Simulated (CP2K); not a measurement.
**C2H4Cl2 (1,1-dichloroethane): PM6**

What is the energy difference between two shapes of C2H4Cl2 (1,1-dichloroethane) at PM6? 

Program for the calculation: CP2K 2026.2.

4 further runs of the same task are left out: 4 set aside as unsound or not needed.

**1. The system as given**

C2H4Cl2: 8 atoms, total charge 0, spin state singlet. SMILES: `CC(Cl)Cl`. The coordinates come from a GFN2-xTB relaxation.

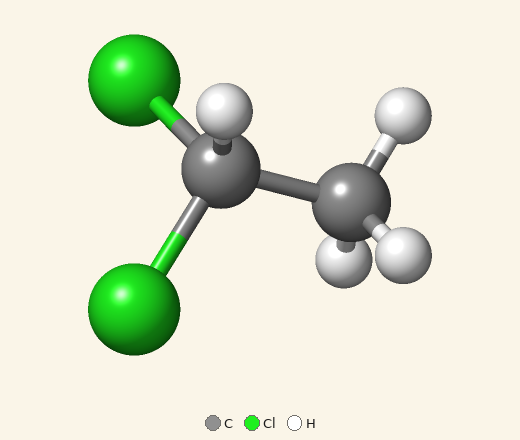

The structure, seen from a chosen angle (carbon grey, chlorine green, hydrogen white).

**2. The energy at PM6**

File molecule.pdb:

```
HETATM    1 C    MOL A   1       0.214   0.801   0.000  1.00  0.00           C
HETATM    2 C    MOL A   1      -0.188  -0.647   0.144  1.00  0.00           C
HETATM    3 Cl   MOL A   1       1.100  -1.718  -0.467  1.00  0.00          CL
HETATM    4 Cl   MOL A   1      -1.690  -0.973  -0.759  1.00  0.00          CL
HETATM    5 H    MOL A   1       0.389   1.044  -1.045  1.00  0.00           H
HETATM    6 H    MOL A   1      -0.579   1.440   0.383  1.00  0.00           H
HETATM    7 H    MOL A   1       1.126   0.986   0.563  1.00  0.00           H
HETATM    8 H    MOL A   1      -0.372  -0.933   1.182  1.00  0.00           H
END
```

File run.inp:

```
&GLOBAL
 PROJECT run
 RUN_TYPE ENERGY
 PRINT_LEVEL MEDIUM
&END GLOBAL

&FORCE_EVAL
 METHOD QUICKSTEP
 &DFT
  CHARGE 0
  MULTIPLICITY 1
  &QS
   METHOD PM6
   EPS_DEFAULT 1.0E-10
   &SE
    &COULOMB
     CUTOFF [angstrom] 50
     RC_RANGE [angstrom] 0
    &END COULOMB
    &EXCHANGE
     CUTOFF [angstrom] 50
     RC_RANGE [angstrom] 0
    &END EXCHANGE
   &END SE
  &END QS
  &POISSON
   PERIODIC NONE
   POISSON_SOLVER ANALYTIC
  &END POISSON
  &SCF
   SCF_GUESS ATOMIC
   EPS_SCF 1.0E-07
   MAX_SCF 80
   ADDED_MOS 8
   &DIAGONALIZATION
    ALGORITHM STANDARD
   &END DIAGONALIZATION
   &MIXING
    METHOD DIRECT_P_MIXING
    ALPHA 0.4
   &END MIXING
  &END SCF
  &PRINT
   &MOMENTS
    PERIODIC F
    REFERENCE COM
    MAX_MOMENT 1
   &END MOMENTS
   &MO ON
    ENERGIES T
    OCCUPATION_NUMBERS T
    NDIGITS 6
    &EACH
     QS_SCF 0
    &END EACH
    ADD_LAST NUMERIC
   &END MO
   &HIRSHFELD OFF
   &END HIRSHFELD
  &END PRINT
 &END DFT
 &SUBSYS
  &CELL
   ABC [angstrom] 18.8 19.2 18.2
   PERIODIC NONE
  &END CELL
  &TOPOLOGY
   COORD_FILE_NAME molecule.pdb
   COORD_FILE_FORMAT PDB
   CONN_FILE_FORMAT OFF
   &CENTER_COORDINATES
   &END CENTER_COORDINATES
  &END TOPOLOGY
 &END SUBSYS
&END FORCE_EVAL
```

The run is started by

```bash
$ OMP_NUM_THREADS=1 cp2k.psmp -i run.inp -o run.out
```

Output (excerpt; [...] marks lines left out):

```text
CP2K| version string:                                       CP2K version 2026.2
[...]
 GLOBAL| Method name                                                        CP2K
[...]
 GLOBAL| Run type                                                         ENERGY
[...]
                             - Atoms:                                          8
[...]
                             - Spherical basis functions:                     30
[...]
 Number of electrons:                                                         26
[...]
     1 P_Mix/Diag. 0.40E+00    0.0     0.80198328       -25.1598424793 -2.52E+01
[...]
    18 DIIS/Diag.  0.49E-07    0.0     0.00000008       -29.7261093982 -7.39E-13
  *** SCF run converged in    18 steps ***
  Core-core repulsion energy [eV]:                           1576.26827331644495
  Core Hamiltonian energy [eV]:                             -1282.47682162277761
  Two-electron integral energy [eV]:                        -2205.36005017913885
  Electronic energy [eV]:                                   -2385.15684671234703
  Total energy [eV]:                                         -808.88857339590220
  Atomic reference energy [eV]:                               807.58240245756281
  Heat of formation [kcal/mol]:                               -30.12101978669490
[...]
 SE_DIPOLE| Moment [Debye]         -0.32842697      -1.81974422      -1.46465756
 SE_DIPOLE| Derivative [a.u.]       0.00000000       0.00000000       0.00000000
 ENERGY| Total FORCE_EVAL ( QS ) energy [hartree]            -29.726109398181492
[...]
```

Wall time 0.4 s (1 thread of Arm Neoverse N1, shared host); peak memory 0.14 GiB.

**3. The distorted shape, same level**

File molecule.pdb:

```
HETATM    1 C    MOL A   1       0.287   0.703  -0.061  1.00  0.00           C
HETATM    2 C    MOL A   1      -0.186  -0.746   0.138  1.00  0.00           C
HETATM    3 Cl   MOL A   1       1.095  -1.779  -0.469  1.00  0.00          CL
HETATM    4 Cl   MOL A   1      -1.667  -1.010  -0.765  1.00  0.00          CL
HETATM    5 H    MOL A   1       0.345   1.109  -1.074  1.00  0.00           H
HETATM    6 H    MOL A   1      -0.616   1.431   0.375  1.00  0.00           H
HETATM    7 H    MOL A   1       1.078   1.040   0.518  1.00  0.00           H
HETATM    8 H    MOL A   1      -0.379  -0.965   1.228  1.00  0.00           H
END
```

File mol.inp:

```
&GLOBAL
  PROJECT_NAME mol
  RUN_TYPE ENERGY
  PRINT_LEVEL MEDIUM
&END GLOBAL

&FORCE_EVAL
  METHOD QS
  &DFT
    &QS
      METHOD PM6
      EPS_DEFAULT 1.0E-10
      &SE
        &COULOMB
          CUTOFF [angstrom] 50
          RC_RANGE [angstrom] 0
        &END COULOMB
        &EXCHANGE
          CUTOFF [angstrom] 50
          RC_RANGE [angstrom] 0
        &END EXCHANGE
      &END SE
    &END QS
    &POISSON
      PERIODIC NONE
      POISSON_SOLVER ANALYTIC
    &END POISSON
    &SCF
      SCF_GUESS ATOMIC
      EPS_SCF 1.0E-07
      MAX_SCF 80
      ADDED_MOS 8
      &DIAGONALIZATION
        ALGORITHM STANDARD
      &END DIAGONALIZATION
      &MIXING
        METHOD DIRECT_P_MIXING
        ALPHA 0.4
      &END MIXING
    &END SCF
    &PRINT
      &MOMENTS
        PERIODIC F
        REFERENCE COM
        MAX_MOMENT 1
      &END MOMENTS
      &MO ON
        ENERGIES T
        OCCUPATION_NUMBERS T
        NDIGITS 6
        &EACH
          QS_SCF 0
        &END EACH
        ADD_LAST NUMERIC
      &END MO
      &HIRSHFELD OFF
      &END HIRSHFELD
    &END PRINT
  &END DFT
  &SUBSYS
    &CELL
      ABC 18.8 19.2 18.3
      PERIODIC NONE
    &END CELL
    &TOPOLOGY
      COORD_FILE_NAME molecule.pdb
      COORD_FILE_FORMAT PDB
      CONN_FILE_FORMAT OFF
      &CENTER_COORDINATES
      &END CENTER_COORDINATES
    &END TOPOLOGY
  &END SUBSYS
&END FORCE_EVAL
```

The run is started by

```bash
$ OMP_NUM_THREADS=1 cp2k.psmp mol.inp > mol.out
```

Output (excerpt; [...] marks lines left out):

```text
CP2K| version string:                                       CP2K version 2026.2
[...]
 GLOBAL| Method name                                                        CP2K
[...]
 GLOBAL| Run type                                                         ENERGY
[...]
                             - Atoms:                                          8
[...]
                             - Spherical basis functions:                     30
[...]
 Number of electrons:                                                         26
[...]
     1 P_Mix/Diag. 0.40E+00    0.0     0.78605976       -25.2118900888 -2.52E+01
[...]
    18 DIIS/Diag.  0.55E-07    0.0     0.00000008       -29.7120208735 -6.82E-13
  *** SCF run converged in    18 steps ***
  Core-core repulsion energy [eV]:                           1573.41643223281289
  Core Hamiltonian energy [eV]:                             -1280.53537387271831
  Two-electron integral energy [eV]:                        -2202.77252700557528
  Electronic energy [eV]:                                   -2381.92163737550572
  Total energy [eV]:                                         -808.50520514269306
  Atomic reference energy [eV]:                               807.58240245756281
  Heat of formation [kcal/mol]:                               -21.28033714588744
[...]
 SE_DIPOLE| Moment [Debye]          0.09060863      -2.01466521      -1.54928027
 SE_DIPOLE| Derivative [a.u.]       0.00000000       0.00000000       0.00000000
 ENERGY| Total FORCE_EVAL ( QS ) energy [hartree]            -29.712020873495277
[...]
```

Wall time 0.4 s (1 thread of Arm Neoverse N1, shared host); peak memory 0.14 GiB.

**4. What came out**

Level: PM6.

| quantity | value |
| --- | --- |
| first shape: total energy | -29.72611 Eh |
| first shape: dipole moment | 2.36 D |
| first shape: HOMO energy | -10.97 eV |
| first shape: LUMO energy | 0.14 eV |
| first shape: HOMO–LUMO gap | 11.11 eV |
| first shape: heat of formation | -30.1 kcal/mol |
| distorted shape: total energy | -29.71202 Eh |
| distorted shape: dipole moment | 2.54 D |
| distorted shape: HOMO energy | -10.83 eV |
| distorted shape: LUMO energy | 0.37 eV |
| distorted shape: HOMO–LUMO gap | 11.20 eV |
| distorted shape: heat of formation | -21.3 kcal/mol |
| energy change with the atoms displaced | 0.383 eV |

**Reading.** With the atoms displaced the energy rises by 0.38 eV (37.0 kJ/mol). The first shape isn't relaxed at this level, so the change isn't measured from a minimum.
